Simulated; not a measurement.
**AlH7O4Si: density, localisation and related maps**

```xyz
13

Al   -0.0441    0.3135   -0.1539
O    -1.6740    0.4010    0.3455
O     1.1469    0.5951    1.0696
O     0.6294   -1.5379   -0.2178
O     0.3712    0.6561   -1.7937
Si    0.5728    1.5875   -3.1254
H    -2.4197    0.4397   -0.2531
H     1.0205    1.1818    1.8153
H     1.2990   -1.4080    0.4815
H     1.1072   -1.6309   -1.0550
H     1.4989    2.7353   -2.8653
H     1.1525    0.7681   -4.2366
H    -0.7317    2.1497   -3.6031
```

Geometry: PBE0-D4/def2-SVP.

Level of theory: isolated molecule in a Gaussian basis; Kohn-Sham density functional theory, functional PBE0.

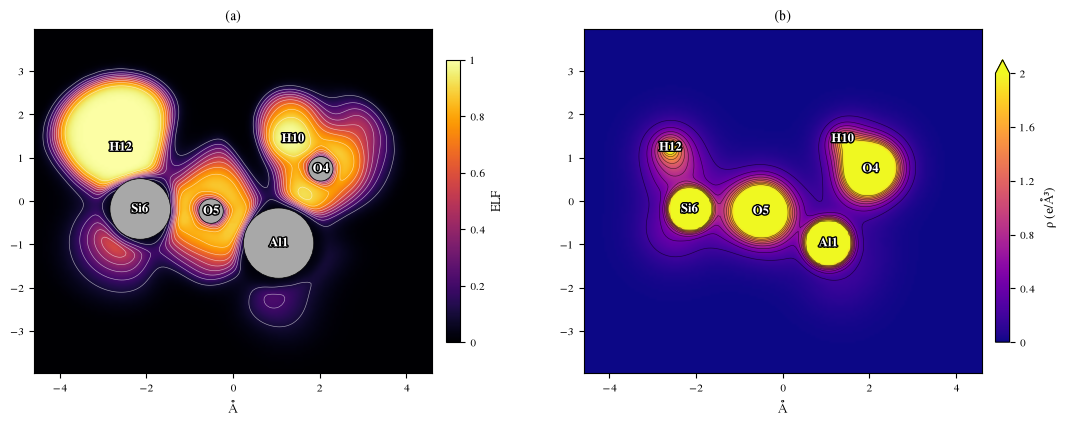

Figure 1. (a) electron localisation function; (b) electron density on the plane of atoms O4, Al1 and O5. Grey discs cover the atomic cores in the ELF map.

Question: What do the fields say about this system?

Answer: The section cuts through Al, O, Si and H sites. Si–O (1.64 Å): ρ is about 1.1 e/Å³ halfway; the ELF peaks at about 0.85 between the atoms (a shared but strongly polarised pair). Al–O (1.73 Å): ρ is about 0.76 e/Å³ halfway; the ELF peaks at about 0.90 in the valence shell of O, 0.7 Å from its nucleus, and is about 0.35 at the midpoint. O–H (0.97 Å): the density is about 3.7 e/Å³ at the midpoint; the ELF climbs to about 1 towards the hydrogen, as it does in any bond to H; a covalent bond by its length. Al–O (1.97 Å): ρ is about 0.45 e/Å³ halfway; the ELF peaks at about 0.90 in the valence shell of O, 0.7 Å from its nucleus, and is about 0.45 at the midpoint. Si–H (1.50 Å): ρ is about 0.76 e/Å³ halfway; the ELF climbs to about 1 towards the hydrogen. The ELF also peaks beside O5 and O4, away from the bonds: lone-pair regions.

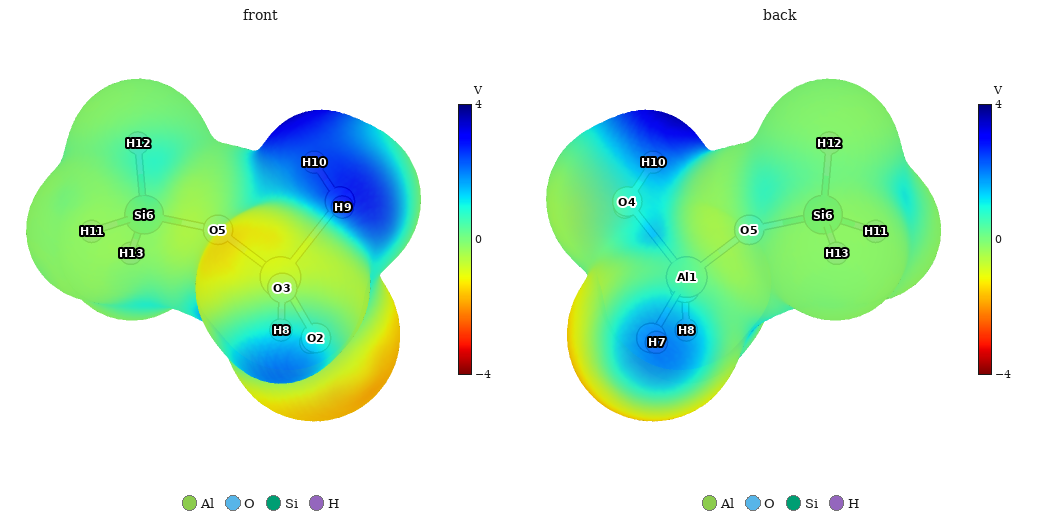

Figure 2. The molecular electrostatic potential painted on the density surface at 0.002 e/bohr³, seen from the front and from behind; the colour scale runs from red (negative) to blue (positive).

Question: Where is the surface potential most negative and most positive?

Answer: The most negative region (about −1.8 V, or −42 kcal/mol for a unit charge) lies over O2, the most positive (about +3.4 V, or +78 kcal/mol for a unit charge) over H10. O2 is a likely acceptor of a hydrogen bond.

Question: How polar is the molecule by this calculation?

Answer: Its dipole moment is 2.22 D.

The run behind this (13 atoms in its input) took 6.3 s of wall time on 2 threads of Intel Xeon Platinum 8488C (Sapphire Rapids). Command: `dft run input.yaml --threads 2 --pin off --max-ram 6090MiB --events-out events.jsonl --progress --plain --runs-dir runs`. The host was shared with other jobs. The program was a development build.
